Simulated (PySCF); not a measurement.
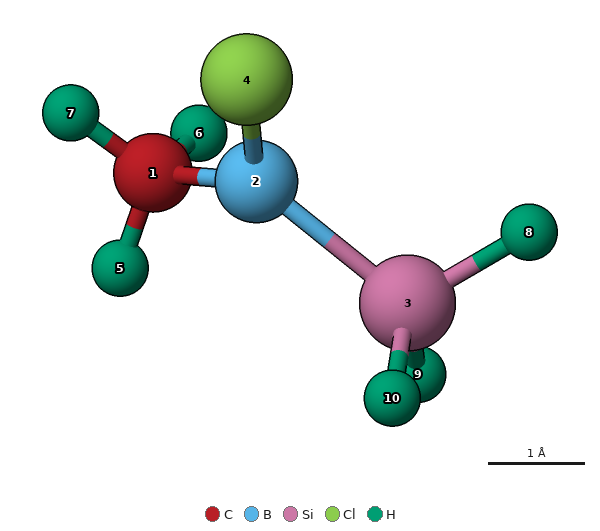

Figure 1. The input geometry (ball-and-stick view, seen at a tilt; atoms are numbered from 1 in the order of the input).

CH6BClSi: property calculation

- system: CH6BClSi, SMILES CB([SiH3])Cl
- method: SVWN5/6-311++G(2d,2p), RKS (PySCF 2.14.0)

The geometry comes from this level: PBE0-D4/def2-TZVP.

## Input file (calc.py)
```python
import numpy
from pyscf import gto, scf, dft, lo

molecule = gto.Mole()
molecule.atom = '''
C     -1.111915     2.485935    -1.253644
B     -0.586571    -0.390795    -1.021964
Si     1.451121    -2.014259     1.784468
Cl    -1.828499    -2.470061    -3.297950
H      0.611137     3.587267    -0.934848
H     -2.378220     3.021672     0.303490
H     -1.988559     3.063057    -3.028097
H      0.005669    -4.118469     2.965736
H      2.166193    -0.176122     3.793247
H      3.817058    -3.084978     0.694852
'''
molecule.unit = 'bohr'
molecule.max_memory = 1860
molecule.verbose = 3
molecule.spin = 0
molecule.basis = '6-311++g(2d,2p)'
molecule.build()

mf = dft.RKS(molecule, xc='svwn')
mf.grids.level = 4
mf.conv_tol = 1e-10
mf.kernel()
if not mf.converged:
    mf = mf.newton().run(mf.mo_coeff, mf.mo_occ)

e_tot = mf.e_tot
print('Final energy', e_tot)
mf.analyze()
quad = mf.quad_moment()
occ = mf.mo_coeff[:, mf.mo_occ > 0]
iaos = lo.vec_lowdin(lo.iao.iao(molecule, occ), mf.get_ovlp())
c = iaos.T @ mf.get_ovlp() @ occ
pop_iao, q_iao = scf.hf.mulliken_pop(lo.iao.reference_mol(molecule), (c * mf.mo_occ[mf.mo_occ > 0]) @ c.T, numpy.eye(c.shape[0]), verbose=0)
print('IAO charges', numpy.round(q_iao, 4))
```

Machine: 1 thread of Arm Neoverse V1, 24 GiB of memory available, shared host.

Launch command:
```bash
OMP_NUM_THREADS=1 python calc.py
```

## Log
```
converged SCF energy = -813.001555178827
Final energy -813.0015551788266
**** MO energy ****
MO #1   energy= -100.356101966765  occ= 2
MO #2   energy= -65.0940440822817  occ= 2
MO #3   energy= -9.76878821001159  occ= 2
MO #4   energy= -9.15743582076087  occ= 2
MO #5   energy= -7.01582929603446  occ= 2
MO #6   energy= -7.0116917354604   occ= 2
MO #7   energy= -7.00809182915264  occ= 2
MO #8   energy= -6.47958491075096  occ= 2
MO #9   energy= -5.00383744937668  occ= 2
MO #10  energy= -3.44295099551275  occ= 2
MO #11  energy= -3.44288848023785  occ= 2
MO #12  energy= -3.4420252742463   occ= 2
MO #13  energy= -0.773799274686476 occ= 2
MO #14  energy= -0.647757114548041 occ= 2
MO #15  energy= -0.499012506818455 occ= 2
MO #16  energy= -0.43365187720208  occ= 2
MO #17  energy= -0.385629248079681 occ= 2
MO #18  energy= -0.380365778095268 occ= 2
MO #19  energy= -0.354226285009605 occ= 2
MO #20  energy= -0.322749143157002 occ= 2
MO #21  energy= -0.309905935497975 occ= 2
MO #22  energy= -0.304584523409661 occ= 2
MO #23  energy= -0.301102829394389 occ= 2
MO #24  energy= -0.246972570527829 occ= 2
MO #25  energy= -0.108322044851933 occ= 0
MO #26  energy= -0.0258895077569852 occ= 0
MO #27  energy= -0.00553920193017166 occ= 0
MO #28  energy= 0.00286492123216353 occ= 0
MO #29  energy= 0.00502012729507262 occ= 0
MO #30  energy= 0.00715239251315025 occ= 0
MO #31  energy= 0.0177303726683925 occ= 0
MO #32  energy= 0.0236684918707206 occ= 0
MO #33  energy= 0.0268212319448392 occ= 0
MO #34  energy= 0.0442662057107459 occ= 0
MO #35  energy= 0.0491249013453391 occ= 0
MO #36  energy= 0.0571646768480365 occ= 0
MO #37  energy= 0.0657762426941628 occ= 0
MO #38  energy= 0.0704656107736434 occ= 0
MO #39  energy= 0.0809168439262639 occ= 0
MO #40  energy= 0.0885877215402463 occ= 0
MO #41  energy= 0.0943591781043128 occ= 0
MO #42  energy= 0.0972586144236479 occ= 0
MO #43  energy= 0.10910549418141   occ= 0
MO #44  energy= 0.112128182232226  occ= 0
MO #45  energy= 0.117286467765969  occ= 0
MO #46  energy= 0.120109942526437  occ= 0
MO #47  energy= 0.125677819148272  occ= 0
MO #48  energy= 0.13308081641962   occ= 0
MO #49  energy= 0.138119837833877  occ= 0
MO #50  energy= 0.148739354637498  occ= 0
MO #51  energy= 0.152708023243715  occ= 0
MO #52  energy= 0.16224846915078   occ= 0
MO #53  energy= 0.168882163356731  occ= 0
MO #54  energy= 0.186623155404438  occ= 0
MO #55  energy= 0.207154799013946  occ= 0
MO #56  energy= 0.23446067445135   occ= 0
MO #57  energy= 0.245392284698317  occ= 0
MO #58  energy= 0.255212464826133  occ= 0
MO #59  energy= 0.263623848411663  occ= 0
MO #60  energy= 0.281391718618959  occ= 0
MO #61  energy= 0.299961824054782  occ= 0
MO #62  energy= 0.306701497540911  occ= 0
MO #63  energy= 0.345091141800997  occ= 0
MO #64  energy= 0.356078371206654  occ= 0
MO #65  energy= 0.37193143385162   occ= 0
MO #66  energy= 0.380543915695403  occ= 0
MO #67  energy= 0.389671272494698  occ= 0
MO #68  energy= 0.405325835178904  occ= 0
MO #69  energy= 0.409679464675418  occ= 0
MO #70  energy= 0.412498268133507  occ= 0
MO #71  energy= 0.425903594496513  occ= 0
MO #72  energy= 0.430325959874986  occ= 0
MO #73  energy= 0.444323963373732  occ= 0
MO #74  energy= 0.45995714346501   occ= 0
MO #75  energy= 0.462049648520337  occ= 0
MO #76  energy= 0.498281999064603  occ= 0
MO #77  energy= 0.522099252384679  occ= 0
MO #78  energy= 0.526439477091065  occ= 0
MO #79  energy= 0.537418286495869  occ= 0
MO #80  energy= 0.543303513543336  occ= 0
MO #81  energy= 0.575855331603986  occ= 0
MO #82  energy= 0.591029506223218  occ= 0
MO #83  energy= 0.604087844383041  occ= 0
MO #84  energy= 0.61622397824616   occ= 0
MO #85  energy= 0.627927876848625  occ= 0
MO #86  energy= 0.636631999410426  occ= 0
MO #87  energy= 0.66679497727697   occ= 0
MO #88  energy= 0.672100873101835  occ= 0
MO #89  energy= 0.693573382940066  occ= 0
MO #90  energy= 0.731631353888328  occ= 0
MO #91  energy= 0.750135713348265  occ= 0
MO #92  energy= 0.761492252484991  occ= 0
MO #93  energy= 0.771286714447339  occ= 0
MO #94  energy= 0.811881694565886  occ= 0
MO #95  energy= 0.820342443579854  occ= 0
MO #96  energy= 0.864566954174844  occ= 0
MO #97  energy= 0.890925716817271  occ= 0
MO #98  energy= 0.951248817516363  occ= 0
MO #99  energy= 0.976173979151556  occ= 0
MO #100 energy= 1.0089861007908    occ= 0
MO #101 energy= 1.05254606795544   occ= 0
MO #102 energy= 1.05640050971215   occ= 0
MO #103 energy= 1.08032967954128   occ= 0
MO #104 energy= 1.09166980369687   occ= 0
MO #105 energy= 1.11726482966409   occ= 0
MO #106 energy= 1.15146530120105   occ= 0
MO #107 energy= 1.1743579699399    occ= 0
MO #108 energy= 1.19588806569092   occ= 0
MO #109 energy= 1.25234481112879   occ= 0
MO #110 energy= 1.26144087903722   occ= 0
MO #111 energy= 1.27175588823314   occ= 0
MO #112 energy= 1.28988395981519   occ= 0
MO #113 energy= 1.29207060294901   occ= 0
MO #114 energy= 1.32982631633121   occ= 0
MO #115 energy= 1.3425681417402    occ= 0
MO #116 energy= 1.3878006420471    occ= 0
MO #117 energy= 1.41549128443685   occ= 0
MO #118 energy= 1.49346783138645   occ= 0
MO #119 energy= 1.52030167788279   occ= 0
MO #120 energy= 1.72097754459493   occ= 0
MO #121 energy= 1.74935150593982   occ= 0
MO #122 energy= 1.78776954707058   occ= 0
MO #123 energy= 1.79922270991768   occ= 0
MO #124 energy= 1.82679252643657   occ= 0
MO #125 energy= 1.85514304018392   occ= 0
MO #126 energy= 2.07987206690617   occ= 0
MO #127 energy= 2.10787946303865   occ= 0
MO #128 energy= 2.14298213070434   occ= 0
MO #129 energy= 2.18761611527      occ= 0
MO #130 energy= 2.2154865900619    occ= 0
MO #131 energy= 2.22562286259941   occ= 0
MO #132 energy= 2.25894413204554   occ= 0
MO #133 energy= 2.27454750607381   occ= 0
MO #134 energy= 2.30474899979214   occ= 0
MO #135 energy= 2.32692127299461   occ= 0
MO #136 energy= 2.36400060046476   occ= 0
MO #137 energy= 2.40288689319515   occ= 0
MO #138 energy= 2.4827329810654    occ= 0
MO #139 energy= 2.53997529001076   occ= 0
MO #140 energy= 2.66232315536374   occ= 0
MO #141 energy= 2.71879305850699   occ= 0
MO #142 energy= 2.72952792959316   occ= 0
MO #143 energy= 2.76538128065475   occ= 0
MO #144 energy= 2.78125300007377   occ= 0
MO #145 energy= 2.8955408266932    occ= 0
MO #146 energy= 2.95281736982972   occ= 0
MO #147 energy= 3.10007119720145   occ= 0
MO #148 energy= 3.18513825026542   occ= 0
MO #149 energy= 3.22784708302918   occ= 0
MO #150 energy= 3.41295072009242   occ= 0
MO #151 energy= 3.4441705662573    occ= 0
MO #152 energy= 3.48927155657134   occ= 0
MO #153 energy= 3.54581158783837   occ= 0
MO #154 energy= 3.68427804929524   occ= 0
MO #155 energy= 3.71731638200876   occ= 0
MO #156 energy= 3.73903312930799   occ= 0
MO #157 energy= 3.75997236320955   occ= 0
MO #158 energy= 3.79582447442603   occ= 0
MO #159 energy= 3.8446704697835    occ= 0
MO #160 energy= 3.85093630753994   occ= 0
MO #161 energy= 3.86612098233279   occ= 0
MO #162 energy= 3.8867249153671    occ= 0
MO #163 energy= 3.90176923436261   occ= 0
MO #164 energy= 4.01972799878072   occ= 0
MO #165 energy= 4.02226726703771   occ= 0
MO #166 energy= 4.05986570160626   occ= 0
MO #167 energy= 4.07677556264363   occ= 0
MO #168 energy= 4.07969200994096   occ= 0
MO #169 energy= 4.10367607284168   occ= 0
MO #170 energy= 4.37842199833639   occ= 0
MO #171 energy= 4.91240117550805   occ= 0
MO #172 energy= 4.97827589046322   occ= 0
MO #173 energy= 5.64077139482731   occ= 0
MO #174 energy= 9.69372769774901   occ= 0
MO #175 energy= 11.1966303323269   occ= 0
MO #176 energy= 11.2282362233544   occ= 0
MO #177 energy= 11.3344045613615   occ= 0
MO #178 energy= 14.3909968644631   occ= 0
MO #179 energy= 23.860950223235    occ= 0
MO #180 energy= 25.7287802355659   occ= 0
MO #181 energy= 26.0349540516179   occ= 0
MO #182 energy= 27.0111031706694   occ= 0
MO #183 energy= 141.006878652582   occ= 0
MO #184 energy= 215.564910196158   occ= 0
 ** Mulliken atomic charges  **
charge of    0C =     -0.48981
charge of    1B =     -0.00621
charge of    2Si =      0.16718
charge of    3Cl =     -0.03472
charge of    4H =      0.15911
charge of    5H =      0.16935
charge of    6H =      0.14308
charge of    7H =     -0.03172
charge of    8H =     -0.04714
charge of    9H =     -0.02912
Dipole moment(X, Y, Z, Debye): -0.10969,  1.32537,  0.21041
Traceless quadrupole moment (Debye*A):

IAO charges [-0.6159 -0.011   0.2825 -0.026   0.1893  0.1995  0.1748 -0.0594 -0.0767
 -0.0571]
```

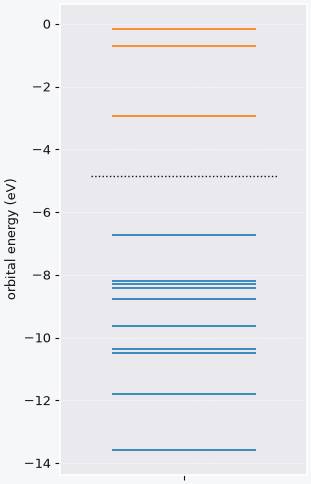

Figure 2. Orbital energies near the frontier; the dotted line parts filled from empty levels, and levels within 0.02 eV of each other stand side by side. Highest filled −6.72 eV, lowest empty −2.95 eV, 3.77 eV apart.

## Key numbers

```json
{"quantity": "outcome", "value": "converged"}
{"quantity": "total energy", "value": "−813.001555 hartree"}
{"quantity": "basis functions", "value": "184"}
{"quantity": "HOMO", "value": "−6.72 eV"}
{"quantity": "LUMO", "value": "−2.95 eV"}
{"quantity": "dipole moment", "value": "1.35 D"}
{"quantity": "wall time", "value": "32 s"}
{"quantity": "peak memory", "value": "1.4 GiB"}
```
